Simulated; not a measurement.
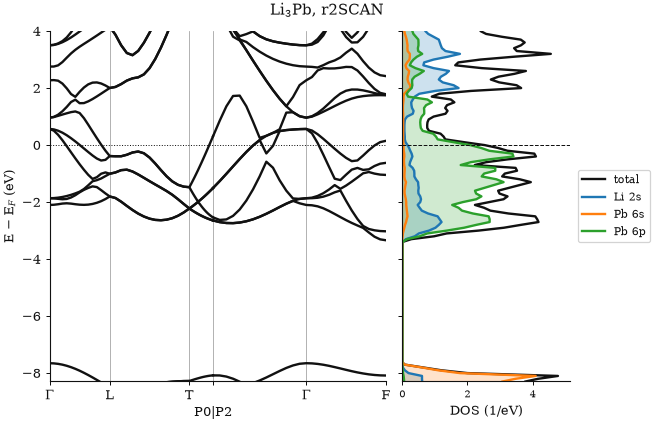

Band structure and density of states. Energies are counted from the Fermi level. The partial curves are projected on Löwdin-orthogonalised atomic shells; they sum to less than the total at higher energies, where shells without a projector contribute.

Q: What lattice type does the k path imply?

A: A rhombohedral lattice: the path Γ–L–T–P0|P2–Γ–F runs through the special points of its Brillouin zone.

System: Li$_{3}$Pb, space group R-3c (No. 167), 8 atoms in the cell.

```xyz
8
Lattice="4.0134 2.3171 2.7334 -4.0134 2.3171 2.7334 0.0000 -4.6343 2.7334" Properties=species:S:1:pos:R:3 pbc="T T T"
Li    1.1198    2.6947    3.4167
Li   -1.1198   -2.6947    4.7834
Li   -1.7738    2.3171    4.7834
Li    1.7738   -2.3171    3.4167
Li   -2.8936   -0.3775    3.4167
Li    2.8936    0.3775    4.7834
Pb    0.0000    0.0000    4.1001
Pb    0.0000    0.0000    0.0000
```

Level of theory: DFT r2SCAN, scalar-relativistic, plane waves, PAW, no spin polarisation, 6×6×6 k mesh, 500 eV cutoff, Gaussian smearing of 0.1 eV.

Q: Metal, semiconductor or insulator?

A: A metal: 3 bands cross the Fermi level along this path.

Q: What carries the states at the Fermi level?

A: By projected weight, the states within 0.3 eV of the Fermi level are Pb 6p almost alone.

Q: On which lines of the path do bands cross the Fermi level?

A: Bands cross the Fermi level on Γ–L, T–P0, P2–Γ and Γ–F, and not on L–T.

Q: What is the density of states at the Fermi level?

A: The density of states at the Fermi level isn't well fixed here: it changes fast, and within 0.3 eV it runs from 1.3 to 4.1 per eV and cell.

The structure is an invented one, so it need not be a known or stable phase. Spin-orbit coupling is left out, which matters for Pb.

Time and hardware: the r2SCAN single point behind this (8 atoms in its input) took 43 s on 4 threads of Arm Neoverse V1, with a peak memory of 0.87 GiB. The command was `dft run input.yaml --threads 4 --pin off --max-ram 8192MiB --backend cpu --events-out ev --progress --plain --runs-dir out`. The host was shared, so the time is rough. The program was a development build.
